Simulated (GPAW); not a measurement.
**Mg3TeS2 (ordered alloy, started on the rocksalt lattice) (P-3m1): changed settings of a GW run in GPAW**

A base run on Mg3TeS2 (ordered alloy, started on the rocksalt lattice) (P-3m1), then changed inputs.

Method: LDA and many-body steps on it, plane waves, in GPAW 26.7.0.

The structure was built from a prototype and need not be the compound's stable phase.

## (1) The starting structure

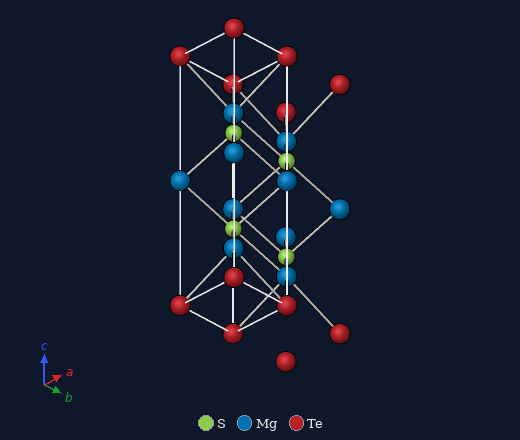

The cell as given, from a free direction (sulfur green, magnesium blue, tellurium red). 1×2×1 cells are drawn. Bonds to atoms that aren't drawn are left out. Some periodic images of atoms are drawn too.

As a file:

```xyz
6
Lattice="3.8012 0.0000 0.0000 -1.9006 3.2920 0.0000 0.0000 0.0000 9.2994" Properties=species:S:1:pos:R:3 pbc="T T T"
S     1.9006    1.0973    6.0848
Mg   -1.9006    3.2920    4.6497
S     0.0000    2.1946    3.2146
Mg    1.9006    1.0973    1.7829
Te   -1.9006    3.2920    0.0000
Mg    0.0000    2.1946    7.5165
```

The structure was relaxed with LDA. The structure type comes from a generator and need not be one that this composition takes. The runs that relaxed it are not among those shown. Spin-orbit coupling is left out unless a step names it.

## (2) Base

This step: GPAW 26.7.0; G0W0 on LDA, plane waves, PAW.

Now the one-shot GW correction: screening in the RPA, then the self-energy of the levels asked for.

File run.py:

```python
import json
import numpy as np
from gpaw.mpi import world
from gpaw.response.g0w0 import G0W0

gw = G0W0('full.gpw',
    filename='gw',
    kpts=[0, 2],
    bands=(22, 26),
    ecut=39,
    nbands=64,
    integrate_gamma='WS',
    ppa=True)
gw.calculate()
res = {mode: {k: v for k, v in r.items() if k != 'sigma_eskwn'}
       for mode, r in gw.all_results.items()}

if world.rank == 0:
    with open('result.json', 'w') as f:
        json.dump(res, f, default=lambda x: x.tolist())
```

Launch:

```
$ mpirun -n 8 gpaw python run.py
```

Numbers of over 12 decimals in the logs are rounded to 6 here.

The program printed:

```text
Using integrator: PointIntegrator
FrequencyGridDescriptor(from 0.000+0.000j to 0.000+27.211j eV, 2 points)
Nonperiodic BCs:  [False False False]
Using integrator: PointIntegrator
FrequencyGridDescriptor(from 0.000+0.000j to 0.000+27.211j eV, 2 points)
Nonperiodic BCs:  [False False False]
  ___  _ _ _
 |   || | | |
 | | || | | |
 |__ ||_____|
 |___|

BZ k-points: Symmetries present (total): 12

  [... matrices ...]
18 k-points: 3 x 3 x 2 Monkhorst-Pack grid + [0.000000,0.000000,1/4]
6 k-points in the irreducible part of the Brillouin zone
       k-points in crystal coordinates                weights
   0:     0.00000000    0.00000000    0.00000000          1/18
   1:     0.00000000    0.00000000    0.50000000          1/18
   2:     0.33333333    0.00000000    0.00000000          6/18
   3:     0.33333333    0.00000000    0.50000000          6/18
   4:     0.33333333    0.33333333    0.00000000          2/18
   5:     0.33333333    0.33333333    0.50000000          2/18

Distributing spins, k-points and bands (1 x 2 x 4) over 8 processes
Number of blocks: 1

Quasi particle states:
k-points (IBZ indices): [0, 2]
Band range: (22, 26)
  [... matrices ...]
Computational parameters:
Plane wave cut-off: 39 eV
Number of bands: 64
Coulomb cutoff: None
Broadening: 0.1 eV

fxc modes: GW
Kernel: RPA
Using Godby-Needs plasmon-pole approximation:
  Fitting energy: i*E0, E0 = 1.000 Hartree
Summing all q:

Calculating screened Coulomb potential
No Coulomb truncation
FrequencyGridDescriptor(from 0.000+0.000j to 0.000+27.211j eV, 2 points)
Removing empty qpoint cache files...

Calculating chi0 body with:
    Ground state adapter containing:
    Number of spins: 1
    Number of kpoints: 18
    Number of irreducible kpoints: 6
    Number of completely occupied states: 24
    Number of partially occupied states: 24
    Occupied states memory: 7.03125 M / cpu

    Linear response parametrization:
    q_c: [0.0, 0.0, 0.0]
    Number of frequency points: 2
    Planewave cutoff: 39.0
    Number of bands: 64
    Number of planewaves: 51
    Broadening (eta): 1e-06
    comm.size: 8
    kncomm.size: 8
    blockcomm.size: 1

    Memory estimate of potentially large arrays:
        chi0_wGG: 0.079376 M / cpu
Integrating chi0 body.

Symmetries of q_c:
    Direct symmetries (Uq -> q): 12
    Indirect symmetries (TUq -> q): 0
In total 12 allowed symmetries.

  [... matrices ...]
6 groups of equivalent kpoints. 66.666667% reduction.

Integral kind: response function
Integrating chi0 head and wings.

Symmetries of q_c:
    Direct symmetries (Uq -> q): 12
    Indirect symmetries (TUq -> q): 0
In total 12 allowed symmetries.

  [... matrices ...]
6 groups of equivalent kpoints. 66.666667% reduction.

Integral kind: response function wings

Calculating chi0 body with:
    Ground state adapter containing:
    Number of spins: 1
    Number of kpoints: 18
    Number of irreducible kpoints: 6
    Number of completely occupied states: 24
    Number of partially occupied states: 24
    Occupied states memory: 7.03125 M / cpu

[... the further q-points ...]

Results:
f:      Occupation numbers
eps:     KS-eigenvalues [eV]
vxc:     KS vxc [eV]
exx:     Exact exchange [eV]
sigma:   Self-energies [eV]
dsigma:  Self-energy derivatives
Z:       Renormalization factors
qp:      QP-energies [eV]

k-point 0 (0): (0.000, 0.000, 0.000)                GW
band       f     eps     vxc     exx   sigma  dsigma       Z      qp
                                                                   GW
  22   1.000   6.584 -14.848 -16.635   2.259  -0.234   0.811   6.967
  23   1.000   6.584 -14.848 -16.635   2.257  -0.234   0.811   6.966
  24   0.000   7.614 -12.827  -8.027  -3.283  -0.225   0.816   8.852
  25   0.000   8.465 -10.972  -6.086  -3.414  -0.224   0.817   9.667

k-point 1 (2): (0.333, 0.000, 0.000)                GW
band       f     eps     vxc     exx   sigma  dsigma       Z      qp
                                                                   GW
  22   1.000   4.247 -14.309 -16.636   2.505  -0.254   0.798   4.388
  23   1.000   5.449 -14.016 -16.113   2.370  -0.245   0.803   5.668
  24   0.000   7.605 -11.480  -6.863  -3.074  -0.226   0.816   8.863
  25   0.000   9.110 -10.851  -5.916  -3.386  -0.227   0.815  10.373
```

Wall time 7.9 s (8 MPI ranks of Arm Neoverse V1, shared host); peak memory 2.4 GiB.

Numbers from this step:

```yaml
g0w0_gap_on_the_points_computed: 1.885 eV
least_direct_g0w0_gap_on_the_computed_points: 1.885 eV
z_at_the_valence_top: 0.8106
z_at_the_conduction_bottom: 0.8162
starting_gap_on_the_mesh: 1.021 eV
k_of_the_valence_top: 0, 0, 0
k_of_the_conduction_bottom: 0, 0, 0
```

The gap on the mesh goes from 1.02 eV to 1.88 eV, a correction of +0.86 eV.

## (3) Low response cutoff

Edit run.py of step 2 so:

```diff
@@ -9,4 +9,4 @@
     bands=(22, 26),
-    ecut=39,
-    nbands=64,
+    ecut=30,
+    nbands=99,
     integrate_gamma='WS',
```

Launch:

```
$ mpirun -n 8 gpaw python run.py
```

The program printed:

```text
Using integrator: PointIntegrator
FrequencyGridDescriptor(from 0.000+0.000j to 0.000+27.211j eV, 2 points)
Nonperiodic BCs:  [False False False]
Using integrator: PointIntegrator
FrequencyGridDescriptor(from 0.000+0.000j to 0.000+27.211j eV, 2 points)
Nonperiodic BCs:  [False False False]
  ___  _ _ _
 |   || | | |
 | | || | | |
 |__ ||_____|
 |___|

BZ k-points: Symmetries present (total): 12

  [... matrices ...]
18 k-points: 3 x 3 x 2 Monkhorst-Pack grid + [0.000000,0.000000,1/4]
6 k-points in the irreducible part of the Brillouin zone
       k-points in crystal coordinates                weights
   0:     0.00000000    0.00000000    0.00000000          1/18
   1:     0.00000000    0.00000000    0.50000000          1/18
   2:     0.33333333    0.00000000    0.00000000          6/18
   3:     0.33333333    0.00000000    0.50000000          6/18
   4:     0.33333333    0.33333333    0.00000000          2/18
   5:     0.33333333    0.33333333    0.50000000          2/18

Distributing spins, k-points and bands (1 x 2 x 4) over 8 processes
Number of blocks: 1

Quasi particle states:
k-points (IBZ indices): [0, 2]
Band range: (22, 26)
  [... matrices ...]
Computational parameters:
Plane wave cut-off: 30 eV
Number of bands: 99
Coulomb cutoff: None
Broadening: 0.1 eV

fxc modes: GW
Kernel: RPA
Using Godby-Needs plasmon-pole approximation:
  Fitting energy: i*E0, E0 = 1.000 Hartree
Summing all q:

Calculating screened Coulomb potential
No Coulomb truncation
FrequencyGridDescriptor(from 0.000+0.000j to 0.000+27.211j eV, 2 points)
Removing empty qpoint cache files...

Calculating chi0 body with:
    Ground state adapter containing:
    Number of spins: 1
    Number of kpoints: 18
    Number of irreducible kpoints: 6
    Number of completely occupied states: 24
[...]
q_c: [0.0, 0.0, 0.0]
    Number of frequency points: 2
    Planewave cutoff: 30.0
    Number of bands: 99
    Number of planewaves: 51
    Broadening (eta): 1e-06
    comm.size: 8
    kncomm.size: 8
    blockcomm.size: 1

    Memory estimate of potentially large arrays:
        chi0_wGG: 0.079376 M / cpu
Integrating chi0 body.

Symmetries of q_c:
    Direct symmetries (Uq -> q): 12
    Indirect symmetries (TUq -> q): 0
In total 12 allowed symmetries.

  [... matrices ...]
6 groups of equivalent kpoints. 66.666667% reduction.

Integral kind: response function
Integrating chi0 head and wings.

Symmetries of q_c:
    Direct symmetries (Uq -> q): 12
    Indirect symmetries (TUq -> q): 0
In total 12 allowed symmetries.

  [... matrices ...]
6 groups of equivalent kpoints. 66.666667% reduction.

Integral kind: response function wings

Calculating chi0 body with:
    Ground state adapter containing:
    Number of spins: 1
    Number of kpoints: 18
    Number of irreducible kpoints: 6
    Number of completely occupied states: 24
    Number of partially occupied states: 24
    Occupied states memory: 7.03125 M / cpu

[... the further q-points ...]

Results:
f:      Occupation numbers
eps:     KS-eigenvalues [eV]
vxc:     KS vxc [eV]
exx:     Exact exchange [eV]
sigma:   Self-energies [eV]
dsigma:  Self-energy derivatives
Z:       Renormalization factors
qp:      QP-energies [eV]

k-point 0 (0): (0.000, 0.000, 0.000)                GW
band       f     eps     vxc     exx   sigma  dsigma       Z      qp
                                                                   GW
  22   1.000   6.584 -14.848 -16.635   2.015  -0.235   0.810   6.769
  23   1.000   6.584 -14.848 -16.635   2.015  -0.235   0.810   6.769
  24   0.000   7.614 -12.827  -8.027  -3.632  -0.227   0.815   8.566
[...]
k-point 1 (2): (0.333, 0.000, 0.000)                GW
band       f     eps     vxc     exx   sigma  dsigma       Z      qp
                                                                   GW
[...]
24   0.000   7.605 -11.480  -6.863  -3.422  -0.230   0.813   8.577
  25   0.000   9.110 -10.851  -5.916  -3.777  -0.232   0.812  10.050
```

Run time: 9.9 s. Hardware: 8 MPI ranks; peak memory 2.8 GiB.

This step gave:

- G0W0 gap on the points computed: 1.797 eV
- least direct G0W0 gap on the computed points: 1.797 eV
- Z at the valence top: 0.8098
- Z at the conduction bottom: 0.8151
- starting gap on the mesh: 1.021 eV
- k of the valence top: 0, 0, 0
- k of the conduction bottom: 0, 0, 0

## (4) Point outside the list

Edit run.py of step 3 so:

```diff
@@ -7,5 +7,5 @@
     filename='gw',
-    kpts=[0, 2],
+    kpts=[11],
     bands=(22, 26),
-    ecut=30,
+    ecut=52,
     nbands=99,
```

Launch:

```
$ mpirun -n 8 gpaw python run.py
```

The program printed:

```text
Using integrator: PointIntegrator
FrequencyGridDescriptor(from 0.000+0.000j to 0.000+27.211j eV, 2 points)
Nonperiodic BCs:  [False False False]
Using integrator: PointIntegrator
FrequencyGridDescriptor(from 0.000+0.000j to 0.000+27.211j eV, 2 points)
Nonperiodic BCs:  [False False False]
  ___  _ _ _
 |   || | | |
 | | || | | |
 |__ ||_____|
 |___|

--- the script ended with ---
IndexError: index 11 is out of bounds for axis 0 with size 6
```

Run time: 12 s. Hardware: 8 MPI ranks; peak memory 1.1 GiB.

The run stopped with an error after 12 s.

The program's words: IndexError: index 11 is out of bounds for axis 0 with size 6

The fault put into this input: point outside the list.

## (5) Side by side

Times are wall times on 8 MPI ranks of Arm Neoverse V1, shared host, good to a factor of about two.

```csv
run,mesh,bands,screening cutoff (eV),DFT gap (eV),gap on the mesh (eV),direct (eV),time
base,3×3×2,64,39,1.021,1.885,1.885,7.9 s
low response cutoff,3×3×2,99,30,1.021,1.797,1.797,9.9 s
```

## (6) Results

- base: 1.885 eV
- low response cutoff: 1.797 eV
- known limits: not at the basis limit; no spin-orbit coupling; coarse k mesh

What this shows: Low response cutoff: −0.088 eV against base (keys changed: ecut_chi and nbands; the shift is their joint effect). Bands and cutoff are finite, so the gap is not at the basis limit. The miss can reach some tenths of an eV and take either sign; the mesh is an error of its own. These stock PAW sets were not made for GW; the filled d or f shell of Te lies in the frozen core, which bears on start and correction. In the G0W0 runs levels were corrected at 2 k points alone, so a gap called «on the mesh» is the least over those, and an edge elsewhere would be missed. A denser mesh or path gives a starting gap of 0.17 eV: the GW mesh misses a band edge, so its gaps are not the fundamental one. The 3×3×2 mesh is coarse for this cell, which bears on the long-range parts of exchange and screening. The many-body steps are scalar-relativistic: spin-orbit coupling is not in them.

[Paths, hosts, dates, memory and timing lines, banners, echoed tables and standing remarks are left out of the program output.]

[Logs are printed without paths, hosts, clocks, repeated set-up lines and the standing remarks that a program may print on its own settings, such as how far it seeks lower states.]

[Runs of the session that timed out or met a known fault of the program may be left out.]

[Hosts, paths, dates, database ids (printed as entryN), source tags and the programs' standing remarks are cut or masked in the printed files.]
